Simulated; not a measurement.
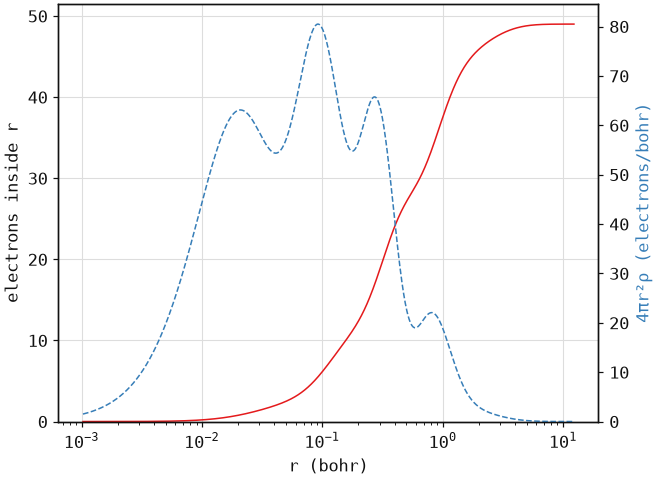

Atomic indium (In); electrons: [Kr] 4d10 5s2 5p1 (high spin). Level of theory: scalar-relativistic Kohn-Sham, r2SCAN, spin-polarised, spherical densities, finite nucleus. Computed with the in-house radial solver.

The plot shows the number of electrons inside radius r (solid) and the radial density 4πr²ρ (dashed).

Question: What does the plot show?

Answer: The count levels off at 49 electrons. Half of them lie within 0.412 bohr, 90 % within 1.58 bohr and 99 % within 4.09 bohr. The radial density has minima at 0.0409, 0.178 and 0.592 bohr, where the count stands at 2.0, 11.2 and 29.0; these part the shells that the density resolves.

Time and hardware: the run behind this took 0.15 s of wall time on one thread (processor not recorded).
